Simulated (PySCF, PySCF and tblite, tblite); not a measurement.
# C₅H₇ClO₄: a path driven as rotation about a bond, and NMR exchange

How fast is rotation about a bond in C₅H₇ClO₄ (`COC(=O)/C(Cl)=C(\O)OC`), and when do the exchanging lines merge?

Programs: PySCF 2.14.0 with density-fitted response routines of our own, and tblite 0.8.0. All values are computed, except where a source is named. Atoms count from 0 throughout.

### Step 1. The starting structure

17 atoms, charge 0, multiplicity 1; geometry from: force field or distance geometry start.

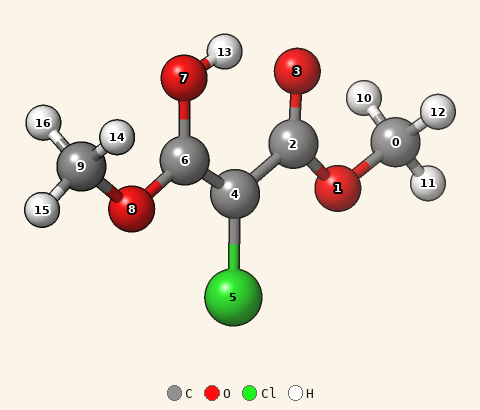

The starting geometry (carbon grey, oxygen red, chlorine green, hydrogen white), atoms numbered.

### Step 2. GFN2-xTB relaxation, start minimum

Job settings and geometry (Å):

```
{"job": {"xc": "GFN2-xTB", "basis": "xTB", "kind": "relax"}, "charge": 0, "multiplicity": 1}
C      3.581800     0.003200     0.461500
O      2.445200    -0.000700    -0.429500
C      1.254900    -0.000800     0.206900
O      1.081300     0.026000     1.411700
C      0.110700    -0.011200    -0.749500
Cl     0.462500    -0.031900    -2.457500
C     -1.161200    -0.000500    -0.310000
O     -1.482700     0.018400     1.047500
O     -2.195600    -0.018600    -1.227300
C     -3.502600    -0.009000    -0.638700
H      3.568800     0.913000     1.070800
H      4.478200    -0.004900    -0.144000
H      3.566600    -0.885300     1.105600
H     -0.661000     0.019800     1.574900
H     -3.661300    -0.893300    -0.029100
H     -4.235700    -0.017100    -1.441600
H     -3.656900     0.904900    -0.051000
```

The run is started by

```sh
$ OMP_NUM_THREADS=1 python ens_run.py task.json out
```

One launch serves the whole session.

What it wrote:

```text
step      E/eV     max force
  0    -954.78221    2.581
  1    -954.95946    1.071
  2    -955.00401    0.602
  3    -955.01963    0.386
  4    -955.03212    0.343
  5    -955.04141    0.315
  6    -955.05077    0.235
  7    -955.05435    0.148
  8    -955.05642    0.140
  9    -955.05792    0.108
 10    -955.05912    0.094
 11    -955.06008    0.074
 12    -955.06084    0.063
 13    -955.06136    0.055
 14    -955.06167    0.041
 15    -955.06186    0.039
 16    -955.06204    0.040
 17    -955.06220    0.035
 18    -955.06234    0.028
 19    -955.06245    0.029
 20    -955.06257    0.033
 21    -955.06272    0.042
 22    -955.06287    0.038
 23    -955.06300    0.035
 24    -955.06311    0.028
 25    -955.06324    0.036
 26    -955.06338    0.034
 27    -955.06349    0.023
 28    -955.06354    0.018
 29    -955.06358    0.016
 30    -955.06362    0.014
 31    -955.06366    0.017
 32    -955.06370    0.016
 33    -955.06373    0.014
 34    -955.06377    0.015
 35    -955.06382    0.020
 36    -955.06386    0.016
 37    -955.06389    0.011
 38    -955.06390    0.009
 39    -955.06391    0.010
 40    -955.06392    0.011
 41    -955.06393    0.011
 42    -955.06393    0.009
 43    -955.06394    0.007
 44    -955.06395    0.008
 45    -955.06395    0.006
 46    -955.06395    0.004
 47    -955.06396    0.003
 48    -955.06396    0.003
```

Gain 0.282 eV; displacement 0.06 Å root mean square.

### Step 3. Relaxed scan, rotation

Job settings and geometry (Å):

```
{"job": {"xc": "GFN2-xTB", "basis": "xTB", "coordinate": [["t", [1, 2, 4, 5], 0.25], ["t", [1, 2, 4, 6], 0.25], ["t", [3, 2, 4, 5], 0.25], ["t", [3, 2, 4, 6], 0.25]], "kind": "drive"}, "charge": 0, "multiplicity": 1}
C      3.538753     0.005863     0.483776
O      2.433321    -0.006268    -0.406174
C      1.230141     0.002471     0.155854
O      1.061133     0.019852     1.377504
C      0.128784    -0.009922    -0.769618
Cl     0.436851    -0.034247    -2.470671
C     -1.162883    -0.002491    -0.308318
O     -1.446213     0.016040     0.982821
O     -2.176366    -0.013601    -1.159258
C     -3.485053    -0.005086    -0.608629
H      3.517202     0.903735     1.105043
H      4.427236    -0.005817    -0.141828
H      3.513826    -0.871475     1.133596
H     -0.570906     0.022385     1.479976
H     -3.647274    -0.885280     0.016536
H     -4.159282    -0.016797    -1.461275
H     -3.646266     0.892668    -0.008694
```

What it wrote:

```text
point  coordinate     E/eV
  0    -75.800     -955.01857
  1    -61.400     -954.89268
  2    -46.800     -954.70699
  3    -31.400     -954.51597
  4    -15.900     -954.38652
  5     -0.300     -954.31863
  6     15.500     -954.33498
  7     31.100     -954.43707
  8     46.100     -954.57012
  9     60.800     -954.67782
 10     75.400     -954.74190
 11     90.000     -954.76042
```

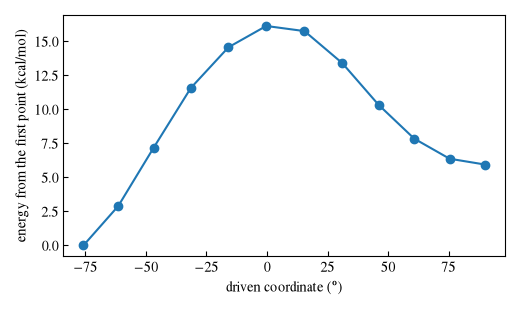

Energy along the scan.

### Step 4. Nudged elastic band, leg 1

Changed since step 3:

```diff
@@ -1,2 +1,2 @@
-{"job": {"xc": "GFN2-xTB", "basis": "xTB", "coordinate": [["t", [1, 2, 4, 5], 0.25], ["t", [1, 2, 4, 6], 0.25], ["t", [3, 2, 4, 5], 0.25], ["t", [3, 2, 4, 6], 0.25]], "kind": "drive"}, "charge": 0, "multiplicity": 1}
+{"job": {"xc": "GFN2-xTB", "basis": "xTB", "kind": "neb"}, "charge": 0, "multiplicity": 1}
 C      3.538753     0.005863     0.483776
```

What it wrote:

```text
image   E - E0 / eV
  0       0.0000
  1       0.1554
  2       0.6190
  3       0.7477
  4       0.5354
  5       0.3383
  6       0.2986
```

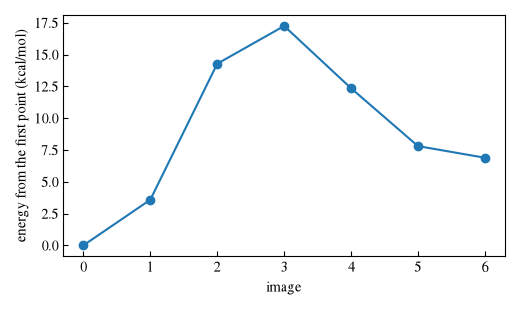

Energy along the band.

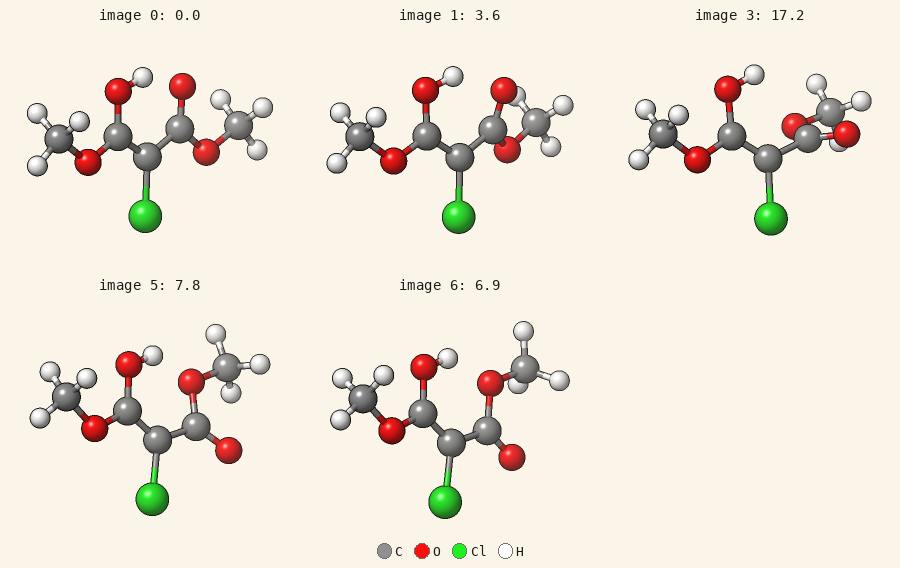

Images along the band, with energies in kcal/mol.

### Step 5. Saddle search, leg 1

Job settings and geometry (Å):

```
{"job": {"xc": "GFN2-xTB", "basis": "xTB", "kind": "saddle"}, "charge": 0, "multiplicity": 1}
C      3.269860     0.497055     0.706785
O      1.950848     0.465589     0.168618
C      1.370008    -0.732193     0.025158
O      1.832965    -1.764060     0.428552
C      0.090038    -0.603474    -0.733119
Cl     0.255923    -1.100383    -2.385175
C     -1.085219    -0.133541    -0.287701
O     -1.309704     0.228419     0.998761
O     -2.129353    -0.022405    -1.115382
C     -3.384778     0.319778    -0.553887
H      3.337579     1.369024     1.353917
H      3.982049     0.587828    -0.115054
H      3.470395    -0.419131     1.264771
H     -0.521922     0.095276     1.536473
H     -3.721797    -0.447679     0.146464
H     -4.067317     0.377624    -1.398607
H     -3.339577     1.282275    -0.040574
```

What it wrote:

```text
step      E/eV     max force
  0    -954.31621   0.0293
  1    -954.31550   0.3496
  2    -954.31634   0.0234
  3    -954.31666   0.0917
  4    -954.31670   0.0356
  5    -954.31686   0.0654
  6    -954.31721   0.0410
  7    -954.31763   0.0654
  8    -954.31802   0.0337
  9    -954.31817   0.0145
 10    -954.31768   0.1181
 11    -954.31825   0.0079
 12    -954.31831   0.0312
 13    -954.31829   0.0037
lowest wavenumbers (cm-1): -82.0 28.3 69.0 82.2 95.8 130.4
```

Point group C1; 1 imaginary mode, 82i cm⁻¹, carried by O3, O1, Cl5, C0. Steps downhill from it reached both ends.

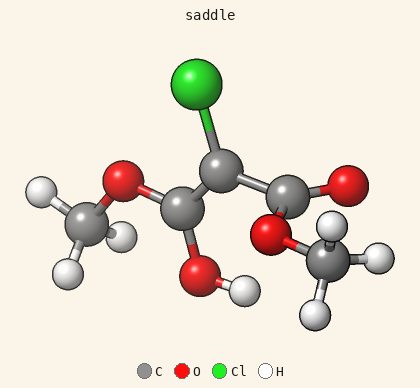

The saddle point.

### Step 6. Shieldings, start: PBE0/pcSseg-1

Job settings and geometry (Å):

```
{"job": {"kind": "nmr", "xc": "PBE0", "basis": "pcSseg-1", "pop": false}, "charge": 0, "multiplicity": 1}
C      3.538753     0.005863     0.483776
O      2.433321    -0.006268    -0.406174
C      1.230141     0.002471     0.155854
O      1.061133     0.019852     1.377504
C      0.128784    -0.009922    -0.769618
Cl     0.436851    -0.034247    -2.470671
C     -1.162883    -0.002491    -0.308318
O     -1.446213     0.016040     0.982821
O     -2.176366    -0.013601    -1.159258
C     -3.485053    -0.005086    -0.608629
H      3.517202     0.903735     1.105043
H      4.427236    -0.005817    -0.141828
H      3.513826    -0.871475     1.133596
H     -0.570906     0.022385     1.479976
H     -3.647274    -0.885280     0.016536
H     -4.159282    -0.016797    -1.461275
H     -3.646266     0.892668    -0.008694
```

What it wrote:

```text
coarse grid: 15744 points
cycle   1  E = -954.7774380941  dE =  1.916e+00  |g| = 1.065e+00  |ddm| = 3.936e+00
cycle   2  E = -954.3975496893  dE =  3.799e-01  |g| = 1.790e+00  |ddm| = 2.095e+00
cycle   3  E = -954.9642936705  dE = -5.667e-01  |g| = 2.650e-01  |ddm| = 1.562e+00
cycle   4  E = -954.9764637184  dE = -1.217e-02  |g| = 1.116e-01  |ddm| = 2.882e-01
cycle   5  E = -954.9785485246  dE = -2.085e-03  |g| = 2.303e-02  |ddm| = 7.518e-02
cycle   6  E = -954.9786440198  dE = -9.550e-05  |g| = 9.049e-03  |ddm| = 2.966e-02
cycle   7  E = -954.9786617283  dE = -1.771e-05  |g| = 1.845e-03  |ddm| = 1.036e-02
cycle   8  E = -954.9786623304  dE = -6.021e-07  |g| = 7.282e-04  |ddm| = 1.989e-03
final grid: 150224 points
cycle   9  E = -955.0755041091  dE = -3.178e-05  |g| = 1.648e-02  |ddm| = 3.135e-02
cycle  10  E = -955.0754410782  dE =  6.303e-05  |g| = 2.497e-02  |ddm| = 2.630e-02
cycle  11  E = -955.0755498714  dE = -1.088e-04  |g| = 2.670e-03  |ddm| = 1.777e-02
cycle  12  E = -955.0755512635  dE = -1.392e-06  |g| = 5.577e-04  |ddm| = 2.420e-03
cycle  13  E = -955.0755513082  dE = -4.473e-08  |g| = 2.387e-04  |ddm| = 5.210e-04
cycle  14  E = -955.0755513192  dE = -1.099e-08  |g| = 4.542e-05  |ddm| = 2.027e-04
cycle  15  E = -955.0755513196  dE = -3.827e-10  |g| = 1.970e-05  |ddm| = 6.360e-05
converged SCF energy = -955.0755513196

GIAO shielding tensors (ppm)
atom      isotropic    diamagn.    paramagn.     s11        s22        s33       span
  0 C      132.812     241.712    -108.900    102.982    116.485    178.969     75.988
  1 O      159.278     397.376    -238.099      3.310    224.320    250.204    246.894
  2 C        8.094     251.364    -243.270    -67.174     13.704     77.753    144.928
  3 O       11.795     407.081    -395.286   -160.041   -107.159    302.585    462.626
  4 C      100.463     256.864    -156.401     58.556    118.520    124.314     65.758
  5 Cl     851.079    1147.738    -296.659    740.011    808.528   1004.698    264.687
  6 C        9.479     252.977    -243.498    -68.051     13.119     83.368    151.419
  7 O      168.193     398.385    -230.192     66.912    173.544    264.124    197.212
  8 O      197.242     395.604    -198.362     89.072    234.323    268.329    179.257
  9 C      131.548     242.040    -110.492    102.459    111.858    180.328     77.869
 10 H       27.665      27.718      -0.054     23.667     25.407     33.920     10.253
 11 H       27.763      26.488       1.275     23.640     26.096     33.552      9.912
 12 H       27.658      27.724      -0.066     23.662     25.407     33.904     10.242
 13 H       17.959      32.470     -14.511      4.235     16.032     33.609     29.374
 14 H       27.621      27.683      -0.062     23.626     25.389     33.847     10.221
 15 H       27.650      26.251       1.399     23.445     25.853     33.652     10.207
 16 H       27.621      27.681      -0.060     23.626     25.389     33.848     10.222
```

Run time: 36 s. Hardware: 1 thread of Arm Neoverse V2, shared host; peak memory 1.1 GiB.

In short: HOMO -6.42 eV, LUMO -0.70 eV; dipole 1.61 D.

### Step 7. Shieldings, saddle of leg 1: PBE0/pcSseg-1

Job settings and geometry (Å):

```
{"job": {"kind": "nmr", "xc": "PBE0", "basis": "pcSseg-1", "pop": false}, "charge": 0, "multiplicity": 1}
C      3.253505     0.500569     0.720125
O      1.992754     0.458313     0.057757
C      1.359776    -0.715486    -0.005871
O      1.743181    -1.727420     0.516018
C      0.102076    -0.584480    -0.806096
Cl     0.285635    -1.019640    -2.470980
C     -1.082599    -0.175691    -0.327788
O     -1.279136     0.159700     0.971668
O     -2.156150    -0.081581    -1.119417
C     -3.372653     0.326959    -0.517491
H      3.270386     1.402933     1.329006
H      4.044800     0.542187    -0.029199
H      3.380196    -0.388556     1.340494
H     -0.479225     0.016740     1.488477
H     -3.676479    -0.370700     0.265826
H     -4.104366     0.328099    -1.321876
H     -3.281702     1.328057    -0.090654
```

What it wrote:

```text
coarse grid: 15744 points
cycle   1  E = -954.7175198798  dE =  1.867e+00  |g| = 1.099e+00  |ddm| = 3.890e+00
cycle   2  E = -954.2476516809  dE =  4.699e-01  |g| = 1.945e+00  |ddm| = 2.131e+00
cycle   3  E = -954.9121011744  dE = -6.644e-01  |g| = 3.461e-01  |ddm| = 1.612e+00
cycle   4  E = -954.9331765835  dE = -2.108e-02  |g| = 1.198e-01  |ddm| = 3.034e-01
cycle   5  E = -954.9355781940  dE = -2.402e-03  |g| = 2.492e-02  |ddm| = 7.504e-02
cycle   6  E = -954.9356828148  dE = -1.046e-04  |g| = 1.185e-02  |ddm| = 3.195e-02
cycle   7  E = -954.9357124501  dE = -2.964e-05  |g| = 2.819e-03  |ddm| = 1.180e-02
cycle   8  E = -954.9357139543  dE = -1.504e-06  |g| = 9.656e-04  |ddm| = 2.864e-03
final grid: 150224 points
cycle   9  E = -955.0353327616  dE = -3.018e-05  |g| = 1.582e-02  |ddm| = 3.193e-02
cycle  10  E = -955.0352701028  dE =  6.266e-05  |g| = 2.451e-02  |ddm| = 2.468e-02
cycle  11  E = -955.0353741951  dE = -1.041e-04  |g| = 3.323e-03  |ddm| = 1.695e-02
cycle  12  E = -955.0353763653  dE = -2.170e-06  |g| = 6.174e-04  |ddm| = 2.653e-03
cycle  13  E = -955.0353764224  dE = -5.717e-08  |g| = 2.412e-04  |ddm| = 5.033e-04
cycle  14  E = -955.0353764333  dE = -1.089e-08  |g| = 6.793e-05  |ddm| = 2.064e-04
cycle  15  E = -955.0353764343  dE = -9.513e-10  |g| = 2.354e-05  |ddm| = 7.615e-05
converged SCF energy = -955.0353764343

GIAO shielding tensors (ppm)
atom      isotropic    diamagn.    paramagn.     s11        s22        s33       span
  0 C      134.899     242.329    -107.430     96.959    124.128    183.609     86.649
  1 O      132.193     403.926    -271.732    -50.441    216.391    230.630    281.071
  2 C       16.092     254.119    -238.027    -86.965     64.144     71.097    158.062
  3 O     -124.493     401.405    -525.898   -419.810   -265.844    312.175    731.985
  4 C      100.718     255.086    -154.368     52.487    121.365    128.303     75.816
  5 Cl     802.525    1146.473    -343.949    681.642    727.940    997.992    316.351
  6 C       24.458     251.116    -226.658    -59.552     47.887     85.040    144.592
  7 O      216.084     395.856    -179.772    166.986    237.253    244.013     77.027
  8 O      234.420     395.440    -161.021    152.041    271.310    279.907    127.866
  9 C      131.769     242.182    -110.413    103.344    111.204    180.759     77.416
 10 H       28.183      28.284      -0.101     23.733     26.610     34.206     10.473
 11 H       28.204      26.637       1.567     23.422     26.359     34.833     11.411
 12 H       26.476      28.158      -1.682     22.778     25.818     30.834      8.056
 13 H       27.419      35.959      -8.540     19.512     27.206     35.540     16.028
 14 H       27.673      27.635       0.038     23.639     25.395     33.985     10.346
 15 H       27.723      26.362       1.362     23.633     25.612     33.924     10.291
 16 H       27.687      28.357      -0.670     23.537     25.524     33.999     10.462
```

Run time: 42 s. Hardware: 1 thread of Arm Neoverse V2, shared host; peak memory 0.95 GiB.

Key values: HOMO -6.20 eV, LUMO -0.67 eV; dipole 3.76 D.

The fields below are evaluated on a grid from the run's orbitals.

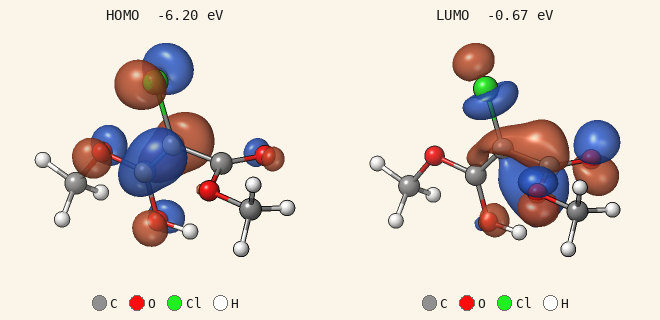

Frontier orbitals at PBE0/pcSseg-1; each surface holds 70 % of the orbital's density, blue and red mark the sign.

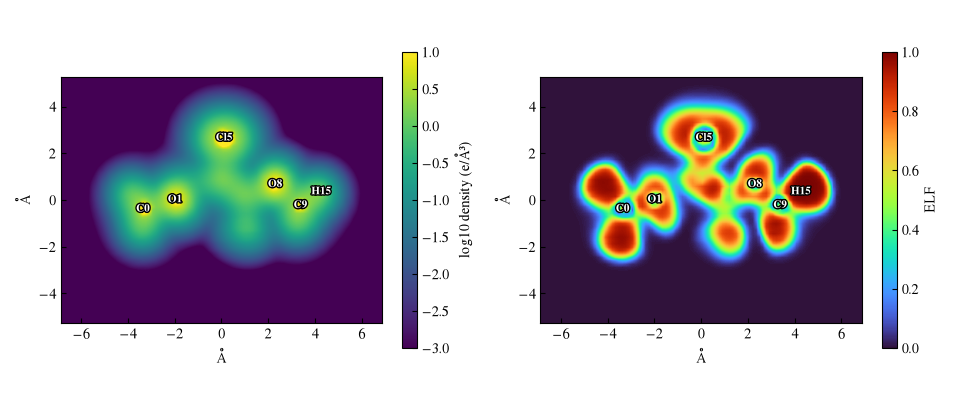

Density (left) and ELF (right) in a plane through or near 6 of the atoms.

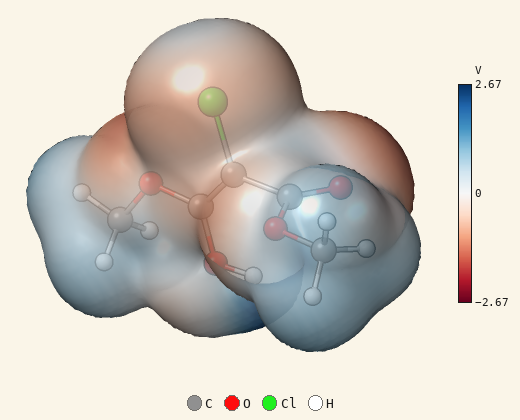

Electrostatic potential on the surface of density 0.002 e/bohr³; red is low, blue high. It runs from -1.60 V near O3 to 2.67 V near H13.

### Step 8. Shieldings, end: PBE0/pcSseg-1

Job settings and geometry (Å):

```
{"job": {"kind": "nmr", "xc": "PBE0", "basis": "pcSseg-1", "pop": false}, "charge": 0, "multiplicity": 1}
C      2.923574     0.358892     1.078934
O      1.599441     0.204165     0.580142
C      1.473168    -0.673438    -0.472289
O      2.421652    -1.256559    -0.923469
C      0.101365    -0.785784    -0.931967
Cl    -0.134719    -1.876522    -2.258296
C     -0.992244    -0.138591    -0.437534
O     -0.959335     0.727277     0.578985
O     -2.182789    -0.359888    -0.978035
C     -3.291593     0.335008    -0.430248
H      2.855771     1.072528     1.896042
H      3.581101     0.733290     0.292898
H      3.307126    -0.599040     1.433387
H     -0.042459     0.816772     0.899464
H     -3.430260     0.079071     0.622184
H     -4.151047     0.012072    -1.012502
H     -3.158154     1.414962    -0.520879
```

What it wrote:

```text
coarse grid: 15744 points
cycle   1  E = -954.7423633699  dE =  1.892e+00  |g| = 1.101e+00  |ddm| = 3.962e+00
cycle   2  E = -954.1594782771  dE =  5.829e-01  |g| = 2.063e+00  |ddm| = 3.065e+00
cycle   3  E = -954.9426797931  dE = -7.832e-01  |g| = 3.478e-01  |ddm| = 2.475e+00
cycle   4  E = -954.9629943376  dE = -2.031e-02  |g| = 1.208e-01  |ddm| = 3.406e-01
cycle   5  E = -954.9653260667  dE = -2.332e-03  |g| = 2.946e-02  |ddm| = 8.717e-02
cycle   6  E = -954.9654924609  dE = -1.664e-04  |g| = 1.139e-02  |ddm| = 3.965e-02
cycle   7  E = -954.9655208464  dE = -2.839e-05  |g| = 2.598e-03  |ddm| = 1.323e-02
cycle   8  E = -954.9655220269  dE = -1.181e-06  |g| = 1.136e-03  |ddm| = 2.832e-03
final grid: 150224 points
cycle   9  E = -955.0642727898  dE = -2.941e-05  |g| = 1.659e-02  |ddm| = 3.174e-02
cycle  10  E = -955.0642047196  dE =  6.807e-05  |g| = 2.559e-02  |ddm| = 3.000e-02
cycle  11  E = -955.0643191119  dE = -1.144e-04  |g| = 3.062e-03  |ddm| = 2.077e-02
cycle  12  E = -955.0643208704  dE = -1.759e-06  |g| = 6.311e-04  |ddm| = 2.904e-03
cycle  13  E = -955.0643209301  dE = -5.969e-08  |g| = 2.382e-04  |ddm| = 5.584e-04
cycle  14  E = -955.0643209411  dE = -1.095e-08  |g| = 5.583e-05  |ddm| = 2.168e-04
cycle  15  E = -955.0643209417  dE = -6.100e-10  |g| = 2.421e-05  |ddm| = 7.950e-05
converged SCF energy = -955.0643209417

GIAO shielding tensors (ppm)
atom      isotropic    diamagn.    paramagn.     s11        s22        s33       span
  0 C      133.252     240.976    -107.724    101.604    119.253    178.899     77.295
  1 O      177.119     407.313    -230.194     16.227    218.171    296.960    280.733
  2 C       19.277     248.357    -229.080    -77.534     63.218     72.147    149.681
  3 O      -82.756     398.496    -481.252   -355.040   -196.810    303.582    658.622
  4 C       97.008     254.163    -157.155     68.795    110.538    111.690     42.895
  5 Cl     824.028    1146.028    -322.000    724.564    749.482    998.037    273.473
  6 C       13.182     252.087    -238.905    -65.304     20.796     84.055    149.359
  7 O      180.842     397.997    -217.155    100.718    188.384    253.423    152.705
  8 O      202.630     394.053    -191.422    105.004    237.412    265.475    160.470
  9 C      131.436     242.855    -111.419    102.817    111.164    180.326     77.508
 10 H       28.019      28.471      -0.452     23.956     26.370     33.730      9.774
 11 H       27.598      27.503       0.095     23.524     25.226     34.045     10.521
 12 H       27.593      27.555       0.039     23.522     25.224     34.034     10.511
 13 H       22.365      34.887     -12.522     10.381     20.729     35.986     25.605
 14 H       27.693      28.304      -0.611     23.706     25.464     33.910     10.204
 15 H       27.638      26.293       1.345     23.387     25.850     33.676     10.289
 16 H       27.690      28.254      -0.563     23.701     25.469     33.902     10.201
```

Run time: 33 s. Hardware: 1 thread of Arm Neoverse V2, shared host; peak memory 0.97 GiB.

Key values: HOMO -6.45 eV, LUMO -0.68 eV; dipole 5.31 D.

(Continued in part 2 of 2.)
